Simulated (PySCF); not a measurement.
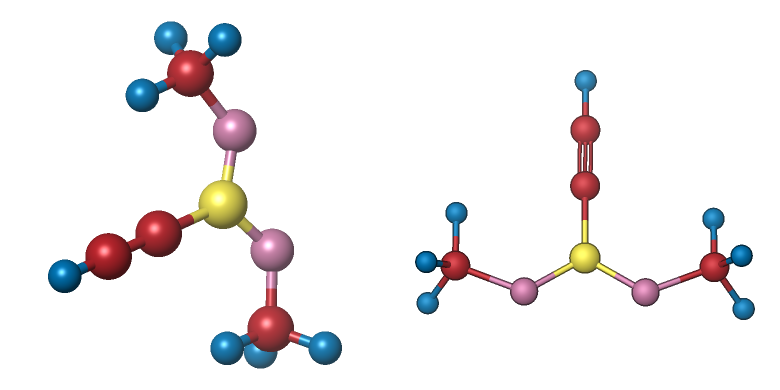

Both panels show the same species. Colours: carbon red, boron yellow, oxygen pink, hydrogen blue.

Computed geometry: GFN2-xTB optimisation. No frequency run is at hand to confirm it as a minimum.

> What is the molecular formula?

C4H7BO2, 14 atoms: 4 carbon, 7 hydrogen, 1 boron and 2 oxygen.

> Name functional groups in it.

Among them: alkyne.

> Describe its rings.

It has no ring.

> Give a SMILES string for it.

C#CB(OC)OC

> Count the bonded pairs by element.

7 C–H, 2 B–O, 2 C–O, 1 C–C, 1 C–B.

The parts below concern this one geometry. Atoms keep their numbers from picture to picture.

### Bond orders

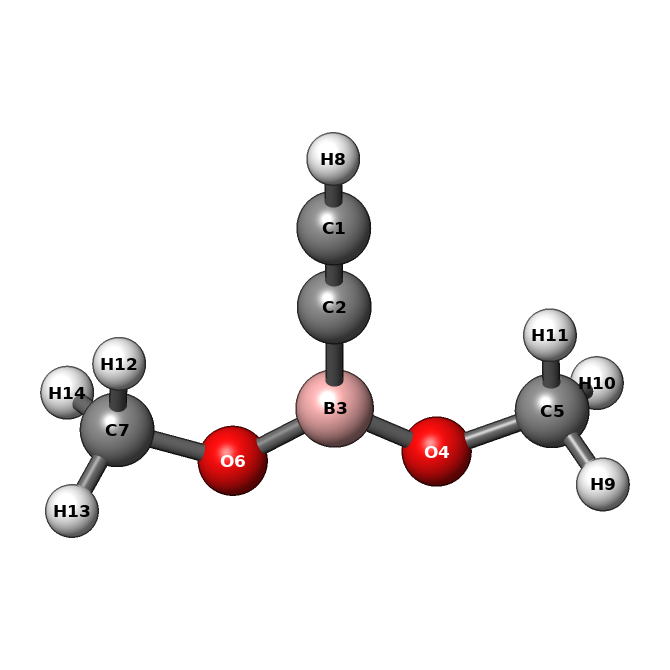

Every bond is drawn as one stick. No frequency run is at hand to confirm it as a minimum. Method: PBE0/pcSseg-1 (PySCF 2.14.0).

> Which bond has the highest Mayer bond order?

C1–C2, 2.56, at a length of 1.202 Å.

List the Mayer bond orders of C1–C2, C1–H8, C2–B3, B3–O4, C5–H9, O4–C5, C5–H11, C5–H10, C7–H14 (one bond of each equivalent set). Atoms whose distances differ by more than 0.02 Å in this geometry are listed apart.

```csv
bond,Mayer order,length (Å)
C1–C2,2.56,1.202
C1–H8,1.09,1.052
C2–B3,0.92,1.547
B3–O4,1.19,1.353
C5–H9,0.97,1.093
O4–C5,0.90,1.403
C5–H11,0.95,1.094
C5–H10,0.97,1.093
C7–H14,0.97,1.093
```

### Dipole moment

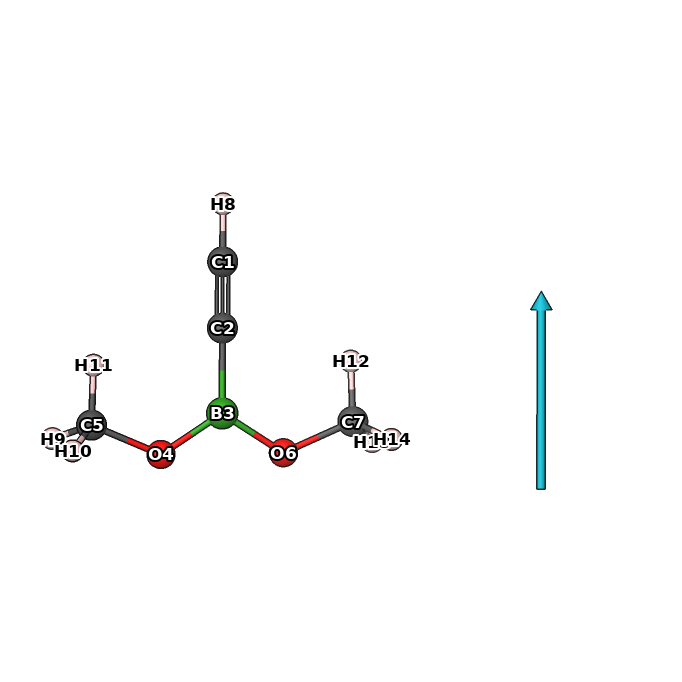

The arrow beside the molecule shows the direction of the dipole moment, from the negative to the positive end (its length means nothing). No frequency run is at hand to confirm it as a minimum. Method: PBE0/pcSseg-1, gas phase (PySCF 2.14.0).

> How large is the dipole moment?

2.30 D; it points from the side of O4, O6, H10, H13 to the side of H8 (the outermost atoms at the two ends).

### NMR shielding

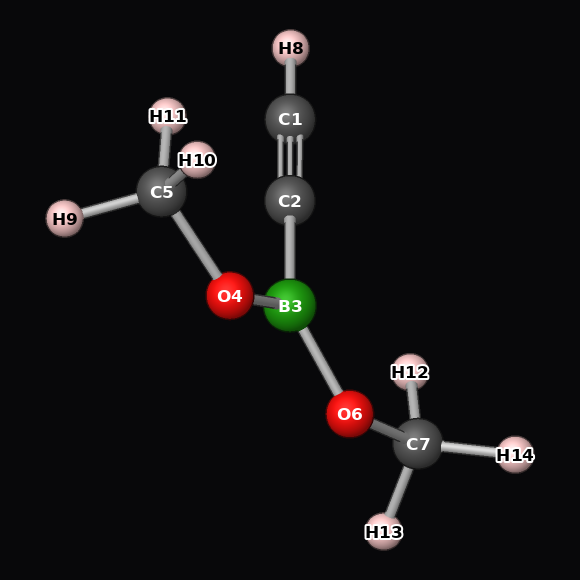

The questions are on isotropic NMR shieldings of the H atoms. No frequency run is at hand to confirm it as a minimum. Method: GIAO PBE0/pcSseg-1 NMR shielding, non-relativistic, gas phase (PySCF 2.14.0).

Give the isotropic NMR shieldings of the H atoms atom by atom.

```tsv
atom	σ (ppm)
H8	29.47
H9	27.78
H10	27.77
H11	27.17
H12	27.17
H13	27.78
H14	27.78
```

The geometry is semi-empirical. Around B such bond lengths and angles can be off by a tenth of an ångström or more and by several degrees, and values that hang on the shape move with them.

The PBE0/pcSseg-1 NMR shielding run behind this (14 atoms in its input) needed 13 s (wall time) on one thread (processor not recorded).
